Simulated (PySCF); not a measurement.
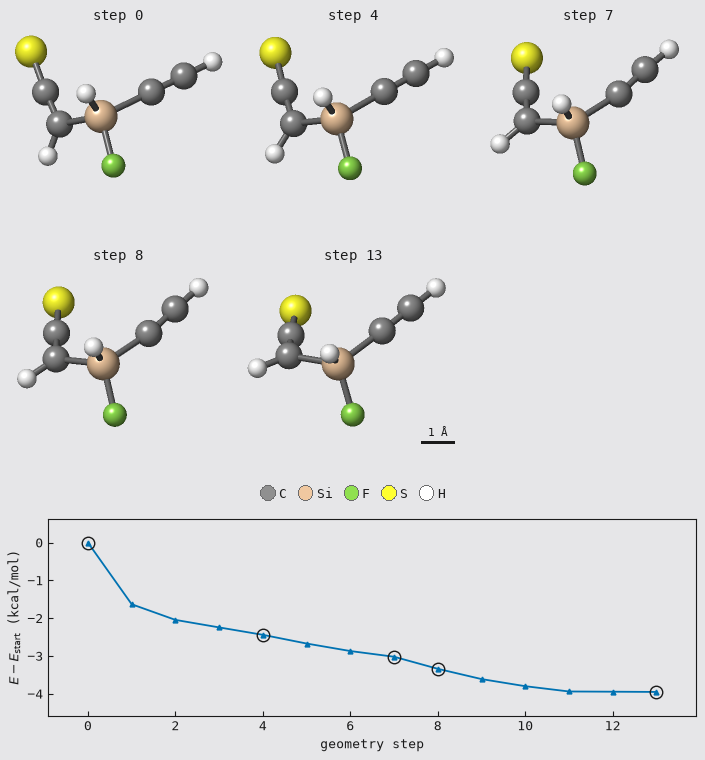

Frames of a relaxation of C4H3FSSi, marked on the history of the run. The picture is a ball-and-stick view, seen from a free direction.

The start comes from GFN2-xTB. Its atoms were then displaced at random by about 0.01 Å.

Computed with PySCF, PBE0-D3(BJ)/def2-SVP geometry optimisation, gas phase. 

**What happens along the run?**

The largest move after the best rigid fit is that of an H atom, 1.41 Å. By element the largest moves are H 1.41 Å, S 1.26 Å, F 0.61 Å, C 0.45 Å, Si 0.24 Å. Some distances before and after: C–H 1.058 → 1.097 Å, C–Si 1.851 → 1.824 Å, C–Si 1.869 → 1.848 Å, C–C 1.196 → 1.216 Å. Among the angles between lasting bonds that change: F–Si–C 104.8° → 110.0°, C–Si–H 116.1° → 111.1°, Si–C–H 116.0° → 120.1°. Among other motions, groups turn about C–Si by about 65°. The energy falls by 3.95 kcal/mol in 13 geometry steps. Cost: 92 s on 1 thread of Arm Neoverse V1 (shared host). From step 0 to 4: the S atom moves most (0.33 Å), energy −2.44 kcal/mol. From step 4 to 7: the S atom moves most (0.57 Å), energy −0.58 kcal/mol. From step 7 to 8: an H atom moves most (0.22 Å), energy −0.32 kcal/mol. From step 8 to 13: an H atom moves most (0.38 Å), energy −0.61 kcal/mol.
